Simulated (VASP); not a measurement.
# GdAl2 with SCAN + U: from relaxation to properties, part 3 of 11

Aim: relax GdAl2, then compute properties on the relaxed cell. The start is a computed cell from the Materials Project.

VASP 6.6.1, plane waves and PAW; the level of theory is named at each step.

Still holding for the runs below: The k-mesh is coarse for a metal.

So far, largest spin moment in the PAW sphere (μB): step 2 (magnetic order: ferromagnetic) 7.18.

## Step 3: Magnetic order: antiferromagnetic within the cell

This step: SCAN, DFT+U (Gd f 5 eV), spin-polarised from an antiferromagnetic start; plane waves and PAW (Gd, Al) (VASP 6.6.1).

Next, a pattern with opposite moments.

Input file INCAR:

```
SYSTEM = GdAl2
PREC = Accurate
ENCUT = 450
EDIFF = 1E-06
NELM = 150
ISMEAR = 1
SIGMA = 0.2
LREAL = .FALSE.
ALGO = Normal
METAGGA = SCAN
LASPH = .TRUE.
NBANDS = 33
ISPIN = 2
MAGMOM = 7 -7 0 0 0 0
LDAU = .TRUE.
LDAUTYPE = 2
LDAUL = 3 -1
LDAUU = 5 0
LDAUJ = 0 0
LDAUPRINT = 1
LMAXMIX = 6
AMIX = 0.2
BMIX = 1E-04
AMIX_MAG = 0.8
BMIX_MAG = 1E-04
LORBIT = 11
LWAVE = .FALSE.
LCHARG = .FALSE.
KPAR = 8
ISIF = 2
```

Input file POSCAR:

```
GdAl2
1.0
    0.0000000000      3.9421939115      3.9421939115
    3.9421939115      0.0000000000      3.9421939115
    3.9421939115      3.9421939115      0.0000000000
Gd Al
2 4
Direct
    0.5000000000      0.5000000000      0.5000000000
    0.7500000000      0.7500000000      0.7500000000
    0.1250000000      0.1250000000      0.1250000000
    0.6250000000      0.1250000000      0.1250000000
    0.1250000000      0.6250000000      0.1250000000
    0.1250000000      0.1250000000      0.6250000000
```

Input file KPOINTS:

```
Automatic mesh
0
Gamma
5 5 5
0 0 0
```

The projector-augmented-wave data sets are Gd and Al (PBE family, release 64).

On the command line:

```
$ mpirun -np 8 vasp_std
```

The log of the run:

```text
[banner, memory and clock lines left out]
running    8 mpi-ranks, on    1 nodes
 distrk:  each k-point on    1 cores,    8 groups
 distr:  one band on    1 cores,    1 groups

 POSCAR found type information on POSCAR GdAl
 POSCAR found :  2 types and       6 ions
 [... a notice as in an earlier step ...]

 [... a notice as in an earlier step ...]

 LDA part: xc-table for (None), standard interpolation
 POSCAR, INCAR and KPOINTS ok, starting setup
 FFT: planning ... GRIDC
 FFT: planning ... GRID_SOFT
 FFT: planning ... GRID
 WAVECAR not read
 entering main loop
       N       E                     dE             d eps       ncg     rms          rms(c)
DAV:   1     0.273828116716E+03    0.27383E+03   -0.15042E+04  1776   0.544E+03
DAV:   2    -0.646800509237E+02   -0.33851E+03   -0.31764E+03  2248   0.567E+02
DAV:   3    -0.137159800904E+03   -0.72480E+02   -0.70731E+02  2315   0.302E+02
DAV:   4    -0.147633889462E+03   -0.10474E+02   -0.10294E+02  2556   0.911E+01
DAV:   5    -0.150301158863E+03   -0.26673E+01   -0.26514E+01  2636   0.381E+01    0.731E+01
DAV:   6    -0.144302099817E+03    0.59991E+01   -0.29764E+01  1850   0.273E+02    0.491E+01
DAV:   7    -0.146569403232E+03   -0.22673E+01   -0.90510E+00  2592   0.416E+01    0.683E+01
DAV:   8    -0.146742757251E+03   -0.17335E+00   -0.14164E+00  2328   0.705E+00    0.685E+01
DAV:   9    -0.146663267123E+03    0.79490E-01   -0.36939E-01  2391   0.588E+00    0.535E+01
DAV:  10    -0.146580917616E+03    0.82350E-01   -0.63264E-01  2385   0.109E+01    0.439E+01
DAV:  11    -0.146642671253E+03   -0.61754E-01   -0.29731E-01  2260   0.945E+00    0.132E+01
DAV:  12    -0.146637968682E+03    0.47026E-02   -0.11357E-01  2088   0.328E+00    0.662E+00
DAV:  13    -0.146636577704E+03    0.13910E-02   -0.67110E-02  2574   0.366E+00    0.627E+00
DAV:  14    -0.146635880418E+03    0.69729E-03   -0.15005E-02  2464   0.910E-01    0.380E+00
DAV:  15    -0.146637165985E+03   -0.12856E-02   -0.60955E-03  2304   0.569E-01    0.626E-01
DAV:  16    -0.146637173447E+03   -0.74619E-05   -0.32556E-03  2519   0.511E-01    0.423E-01
DAV:  17    -0.146637012840E+03    0.16061E-03   -0.10905E-03  2000   0.201E-01    0.234E-01
DAV:  18    -0.146636982439E+03    0.30401E-04   -0.75358E-04  2264   0.186E-01    0.205E-01
DAV:  19    -0.146636968659E+03    0.13780E-04   -0.40224E-04  2032   0.129E-01    0.782E-02
DAV:  20    -0.146636975062E+03   -0.64037E-05   -0.21427E-04  2184   0.106E-01    0.575E-02
DAV:  21    -0.146636981908E+03   -0.68461E-05   -0.95525E-05  1800   0.654E-02    0.326E-02
DAV:  22    -0.146636984122E+03   -0.22137E-05   -0.56360E-05  1800   0.550E-02    0.285E-02
DAV:  23    -0.146636982971E+03    0.11511E-05   -0.29029E-05  1776   0.439E-02    0.109E-02
DAV:  24    -0.146636983738E+03   -0.76658E-06   -0.16382E-05  1840   0.321E-02    0.109E-02
DAV:  25    -0.146636984684E+03   -0.94589E-06   -0.54783E-06  1664   0.237E-02
   1 F= -.14663698E+03 E0= -.14663267E+03  d E =-.129298E-01  mag=     0.0000
```

Elapsed: 84 s, on 8 MPI ranks of Intel Xeon 6975P-C (Granite Rapids), shared host; peak memory 2.8 GiB; 8.9 min of CPU time.

From OUTCAR (step 3):

```text
 Found     10 irreducible k-points:

   k-points           NKPTS =     10   k-points in BZ     NKDIM =     10   number of bands    NBANDS=     33

   NELECT =      48.0000    total number of electrons

atom =   1  type =  1  l = 3

 onsite density matrix

spin component  1

  0.9897 -0.0000  0.0002  0.0000 -0.0000  0.0000  0.0000
 -0.0000  0.9893  0.0000  0.0000 -0.0000  0.0000 -0.0000
  0.0002  0.0000  0.9896  0.0000  0.0000  0.0000  0.0000
  0.0000  0.0000  0.0000  0.9898 -0.0000  0.0000 -0.0000
 -0.0000 -0.0000  0.0000 -0.0000  0.9896  0.0000 -0.0002
  0.0000  0.0000  0.0000  0.0000  0.0000  0.9894  0.0000
  0.0000 -0.0000  0.0000 -0.0000 -0.0002  0.0000  0.9897

spin component  2

  0.0021  0.0000 -0.0005 -0.0000 -0.0000 -0.0000 -0.0000
  0.0000  0.0007  0.0000 -0.0000  0.0000 -0.0000  0.0000
 -0.0005  0.0000  0.0023 -0.0000  0.0000  0.0000  0.0000
 -0.0000 -0.0000 -0.0000  0.0017 -0.0000 -0.0000  0.0000
 -0.0000  0.0000  0.0000 -0.0000  0.0023  0.0000  0.0005
 -0.0000 -0.0000  0.0000 -0.0000  0.0000  0.0027 -0.0000
 -0.0000  0.0000  0.0000  0.0000  0.0005 -0.0000  0.0021

 occupancies and eigenvectors

  o =  0.0007  v =  0.0000  0.0000  0.0000  0.0000  0.0000  0.0000  0.0000  0.0000 -1.0000 -0.0000 -0.0000 -0.0000  0.0000 -0.0000      0.0000  0.0000  0.0000  0.0000  0.0000  0.0000  0.0000  0.0000  0.0000  0.0000  0.0000  0.0000  0.0000  0.0000
  o =  0.0017  v =  0.0000  0.0000  0.0000  0.0000  0.0000  0.0000  0.0000  0.7906 -0.0000  0.6124  0.0001  0.0000 -0.0000 -0.0000      0.0000  0.0000  0.0000  0.0000  0.0000  0.0000  0.0000  0.0000  0.0000  0.0000  0.0000  0.0000  0.0000  0.0000
  o =  0.0017  v =  0.0000  0.0000  0.0000  0.0000  0.0000  0.0000  0.0000  0.0000 -0.0000  0.0000  0.0000 -0.6124  0.0000  0.7906      0.0000  0.0000  0.0000  0.0000  0.0000  0.0000  0.0000  0.0000  0.0000  0.0000  0.0000  0.0000  0.0000  0.0000
  o =  0.0017  v =  0.0000  0.0000  0.0000  0.0000  0.0000  0.0000  0.0000 -0.0000 -0.0000 -0.0000  1.0000  0.0000  0.0000 -0.0000      0.0000  0.0000  0.0000  0.0000  0.0000  0.0000  0.0000  0.0000  0.0000  0.0000  0.0000  0.0000  0.0000  0.0000
  o =  0.0027  v =  0.0000  0.0000  0.0000  0.0000  0.0000  0.0000  0.0000  0.0001  0.0000 -0.0002  0.0000 -0.7906  0.0005 -0.6124      0.0000  0.0000  0.0000  0.0000  0.0000  0.0000  0.0000  0.0000  0.0000  0.0000  0.0000  0.0000  0.0000  0.0000
  o =  0.0027  v =  0.0000  0.0000  0.0000  0.0000  0.0000  0.0000  0.0000 -0.6124 -0.0000  0.7906  0.0000 -0.0002 -0.0001 -0.0001      0.0000  0.0000  0.0000  0.0000  0.0000  0.0000  0.0000  0.0000  0.0000  0.0000  0.0000  0.0000  0.0000  0.0000
  o =  0.0027  v =  0.0000  0.0000  0.0000  0.0000  0.0000  0.0000  0.0000 -0.0000 -0.0000  0.0000 -0.0000  0.0004  1.0000  0.0003      0.0000  0.0000  0.0000  0.0000  0.0000  0.0000  0.0000  0.0000  0.0000  0.0000  0.0000  0.0000  0.0000  0.0000
  o =  0.9893  v =  0.0000  1.0000 -0.0000 -0.0000 -0.0000 -0.0000 -0.0000  0.0000  0.0000  0.0000  0.0000  0.0000  0.0000  0.0000      0.0000  0.0000  0.0000  0.0000  0.0000  0.0000  0.0000  0.0000  0.0000  0.0000  0.0000  0.0000  0.0000  0.0000
  o =  0.9894  v =  0.0004 -0.0000 -0.0005 -0.0000 -0.7901  0.0355 -0.6120  0.0000  0.0000  0.0000  0.0000  0.0000  0.0000  0.0000      0.0000  0.0000  0.0000  0.0000  0.0000  0.0000  0.0000  0.0000  0.0000  0.0000  0.0000  0.0000  0.0000  0.0000
  o =  0.9894  v = -0.6124  0.0000  0.7906  0.0000 -0.0005  0.0005 -0.0004  0.0000  0.0000  0.0000  0.0000  0.0000  0.0000  0.0000      0.0000  0.0000  0.0000  0.0000  0.0000  0.0000  0.0000  0.0000  0.0000  0.0000  0.0000  0.0000  0.0000  0.0000
  o =  0.9894  v = -0.0003 -0.0000  0.0004  0.0000 -0.0281 -0.9994 -0.0217  0.0000  0.0000  0.0000  0.0000  0.0000  0.0000  0.0000      0.0000  0.0000  0.0000  0.0000  0.0000  0.0000  0.0000  0.0000  0.0000  0.0000  0.0000  0.0000  0.0000  0.0000
  o =  0.9898  v = -0.0000 -0.0000  0.0000 -0.9999 -0.0073 -0.0000  0.0094  0.0000  0.0000  0.0000  0.0000  0.0000  0.0000  0.0000      0.0000  0.0000  0.0000  0.0000  0.0000  0.0000  0.0000  0.0000  0.0000  0.0000  0.0000  0.0000  0.0000  0.0000
  o =  0.9898  v = -0.0000  0.0000  0.0000 -0.0120  0.6123  0.0000 -0.7905  0.0000  0.0000  0.0000  0.0000  0.0000  0.0000  0.0000      0.0000  0.0000  0.0000  0.0000  0.0000  0.0000  0.0000  0.0000  0.0000  0.0000  0.0000  0.0000  0.0000  0.0000
  o =  0.9898  v =  0.7906  0.0000  0.6124  0.0000 -0.0000  0.0000  0.0000  0.0000  0.0000  0.0000  0.0000  0.0000  0.0000  0.0000      0.0000  0.0000  0.0000  0.0000  0.0000  0.0000  0.0000  0.0000  0.0000  0.0000  0.0000  0.0000  0.0000  0.0000

atom =   2  type =  1  l = 3

 onsite density matrix

spin component  1

  0.0021  0.0000 -0.0005 -0.0000 -0.0000  0.0000 -0.0000
  0.0000  0.0007  0.0000 -0.0000  0.0000 -0.0000 -0.0000
 -0.0005  0.0000  0.0023  0.0000  0.0000  0.0000 -0.0000
 -0.0000 -0.0000  0.0000  0.0017 -0.0000 -0.0000 -0.0000
 -0.0000  0.0000  0.0000 -0.0000  0.0023  0.0000  0.0005
  0.0000 -0.0000  0.0000 -0.0000  0.0000  0.0027  0.0000
 -0.0000 -0.0000 -0.0000 -0.0000  0.0005  0.0000  0.0021

spin component  2

  0.9897 -0.0000  0.0002  0.0000 -0.0000  0.0000  0.0000
 -0.0000  0.9893  0.0000  0.0000 -0.0000 -0.0000 -0.0000
  0.0002  0.0000  0.9896  0.0000  0.0000  0.0000  0.0000
  0.0000  0.0000  0.0000  0.9898 -0.0000  0.0000  0.0000
[...]
o =  0.0027  v = -0.6124 -0.0000  0.7906  0.0000 -0.0001  0.0000 -0.0001  0.0000  0.0000  0.0000  0.0000  0.0000  0.0000  0.0000      0.0000  0.0000  0.0000  0.0000  0.0000  0.0000  0.0000  0.0000  0.0000  0.0000  0.0000  0.0000  0.0000  0.0000
  o =  0.0027  v = -0.0001 -0.0000  0.0001  0.0000  0.7906  0.0001  0.6124  0.0000  0.0000  0.0000  0.0000  0.0000  0.0000  0.0000      0.0000  0.0000  0.0000  0.0000  0.0000  0.0000  0.0000  0.0000  0.0000  0.0000  0.0000  0.0000  0.0000  0.0000
  o =  0.9893  v =  0.0000  0.0000  0.0000  0.0000  0.0000  0.0000  0.0000  0.0000 -1.0000 -0.0000  0.0000  0.0000  0.0000  0.0000      0.0000  0.0000  0.0000  0.0000  0.0000  0.0000  0.0000  0.0000  0.0000  0.0000  0.0000  0.0000  0.0000  0.0000
  o =  0.9894  v =  0.0000  0.0000  0.0000  0.0000  0.0000  0.0000  0.0000 -0.6124 -0.0000  0.7906 -0.0000 -0.0004 -0.0002 -0.0003      0.0000  0.0000  0.0000  0.0000  0.0000  0.0000  0.0000  0.0000  0.0000  0.0000  0.0000  0.0000  0.0000  0.0000
  o =  0.9894  v =  0.0000  0.0000  0.0000  0.0000  0.0000  0.0000  0.0000 -0.0001  0.0000  0.0001  0.0000  0.5279 -0.7444  0.4089      0.0000  0.0000  0.0000  0.0000  0.0000  0.0000  0.0000  0.0000  0.0000  0.0000  0.0000  0.0000  0.0000  0.0000
  o =  0.9894  v =  0.0000  0.0000  0.0000  0.0000  0.0000  0.0000  0.0000  0.0003 -0.0000 -0.0004  0.0000 -0.5885 -0.6677 -0.4559      0.0000  0.0000  0.0000  0.0000  0.0000  0.0000  0.0000  0.0000  0.0000  0.0000  0.0000  0.0000  0.0000  0.0000
  o =  0.9898  v =  0.0000  0.0000  0.0000  0.0000  0.0000  0.0000  0.0000 -0.0000 -0.0000  0.0000 -0.0582 -0.6113 -0.0000  0.7892      0.0000  0.0000  0.0000  0.0000  0.0000  0.0000  0.0000  0.0000  0.0000  0.0000  0.0000  0.0000  0.0000  0.0000
  o =  0.9898  v =  0.0000  0.0000  0.0000  0.0000  0.0000  0.0000  0.0000  0.7906 -0.0000  0.6124  0.0000 -0.0000  0.0000  0.0000      0.0000  0.0000  0.0000  0.0000  0.0000  0.0000  0.0000  0.0000  0.0000  0.0000  0.0000  0.0000  0.0000  0.0000
  o =  0.9898  v =  0.0000  0.0000  0.0000  0.0000  0.0000  0.0000  0.0000 -0.0000  0.0000  0.0000  0.9983 -0.0356  0.0000  0.0460      0.0000  0.0000  0.0000  0.0000  0.0000  0.0000  0.0000  0.0000  0.0000  0.0000  0.0000  0.0000  0.0000  0.0000

 E-fermi :   5.8096

 spin component 1
 k-point     1 :       0.0000    0.0000    0.0000
  band No.  band energies     occupation
    ...
     21       3.3390      1.00000
     22       3.3390      1.00000
     23       3.3391      1.00000
     24       3.5152      1.00000
     25       3.5152      1.00000
     26       6.5367     -0.00000
     27       8.7023     -0.00000
     28       8.7023     -0.00000
     29       8.7027     -0.00000
     30      10.1802      0.00000
    ...

 k-point     2 :       0.2000    0.0000    0.0000
  band No.  band energies     occupation
    ...
     21       3.5583      1.00000
     22       3.5584      1.00000
     23       4.5179      1.00000
     24       4.5180      1.00000
     25       4.7500      1.00000
     26       7.3966     -0.00000
     27       7.9451     -0.00000
     28       8.6048     -0.00000
     29       8.6050     -0.00000
     30       9.3499     -0.00000
    ...

 k-point     3 :       0.4000    0.0000    0.0000
  band No.  band energies     occupation
    ...
     21       3.9312      1.00000
     22       3.9312      1.00000
     23       5.5903      1.03247
     24       5.5905      1.03242
     25       5.7223      0.83347
     26       7.4487     -0.00000
     27       8.0474     -0.00000
     28       8.0475     -0.00000
     29       8.8808     -0.00000
     30       8.8809     -0.00000
    ...

 k-point     4 :       0.2000    0.2000    0.0000
  band No.  band energies     occupation
    ...
     21       3.1990      1.00000
     22       3.8550      1.00000
     23       4.4717      1.00000
     24       4.4718      1.00000
     25       5.1608      1.00002
     26       7.7606     -0.00000
     27       8.2324     -0.00000
     28       8.3920     -0.00000
     29       8.3923     -0.00000
     30       8.8657     -0.00000
    ...

  Total       -0.1722406     -0.1722406     -0.1722406     -0.0000000     -0.0000000     -0.0000000
  in kB       -2.2521757     -2.2521757     -2.2521757     -0.0000000     -0.0000000     -0.0000000
  external PRESSURE =      -2.2521757 kB  Pullay stress =       0.0000000 kB

 POSITION                                       TOTAL-FORCE (eV/Angst)
 -----------------------------------------------------------------------------------
      3.94219      3.94219      3.94219         0.000000      0.000000      0.000000
      5.91329      5.91329      5.91329        -0.000000     -0.000000     -0.000000
      0.98555      0.98555      0.98555        -0.000000     -0.000000     -0.000000
      0.98555      2.95665      2.95665        -0.000000     -0.000000     -0.000000
      2.95665      0.98555      2.95665        -0.000000     -0.000000     -0.000000
      2.95665      2.95665      0.98555        -0.000000     -0.000000     -0.000000
 -----------------------------------------------------------------------------------
    total drift:                               -0.000000     -0.000000      0.000000

  FREE ENERGIE OF THE ION-ELECTRON SYSTEM (eV)
  ---------------------------------------------------
  free  energy   TOTEN  =      -146.6369846835 eV

  energy  without entropy=     -146.6240549266  energy(sigma->0) =     -146.63267476

 total charge
# of ion       s       p       d       f       tot
--------------------------------------------------
    1        2.050   5.596   0.669   6.935  15.250
    2        2.050   5.596   0.669   6.935  15.250
    3        0.421   0.398   0.000   0.000   0.819
    4        0.421   0.398   0.000   0.000   0.819
    5        0.421   0.398   0.000   0.000   0.819
    6        0.421   0.398   0.000   0.000   0.819
--------------------------------------------------
tot          5.782  12.785   1.339  13.870  33.776

 magnetization (x)
# of ion       s       p       d       f       tot
--------------------------------------------------
    1        0.010  -0.084   0.283   6.908   7.118
    2       -0.010   0.084  -0.283  -6.908  -7.118
    3        0.000   0.000   0.000   0.000   0.000
    4        0.000   0.000   0.000   0.000   0.000
    5        0.000   0.000   0.000   0.000   0.000
    6        0.000   0.000   0.000   0.000   0.000
--------------------------------------------------
tot          0.000   0.000   0.000  -0.000  -0.000

[... 8 parts as in an earlier step ...]

[... 4 further parts left out ...]
```

Numbers from this step:

```
SCF cycles              : 25
bands                   : 33
free energy (TOTEN)     : -146.6370 eV
energy at zero smearing : -146.6327 eV
Fermi energy            : 5.810 eV
pressure                : -0.2252 GPa
```

Spin moment in the PAW sphere by atom:

| atom | spin moment in the PAW sphere (μB) |
| --- | --- |
| Gd1 | 7.12 |
| Gd2 | -7.12 |
| Al3 | 0.00 |
| Al4 | 0.00 |
| Al5 | 0.00 |
| Al6 | 0.00 |

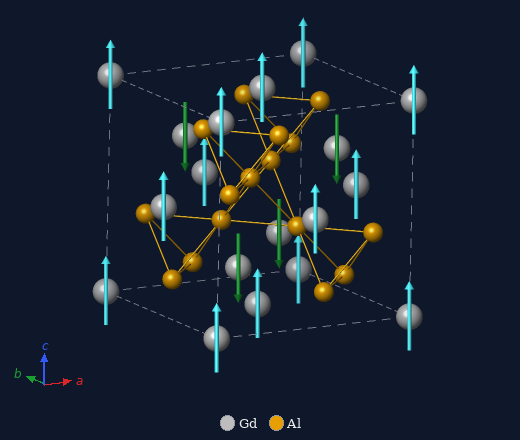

Spin moment in the PAW sphere as arrows, the longest 7.12 μB. Up and down stand for the sign. Arrows give size and sign along the axis of quantisation, drawn up and down the page. The two directions have two colours. Some periodic images of atoms are drawn too.

The energy lies +29.1 meV an atom from the first pattern. The run ends antiferromagnetic with a largest moment of 7.12 μB, and the mesh shows no gap.

(Continued in part 4 of 11.)

[Lines on the potential files, build, host, timing and source positions are cut from VASP's logs without a mark.]

[Logs are printed without paths, hosts, clocks, repeated set-up lines and the standing remarks that a program may print on its own settings, such as how far it seeks lower states.]

[Hosts, paths, dates, database ids (printed as entryN), source tags and the programs' standing remarks are cut or masked in the printed files.]

[A measured line is paired with the nearest computed mode of its activity, which favours agreement.]

[In band tables of VASP the shares of atoms and orbitals are scaled to a sum of 1 inside the atoms' spheres.]
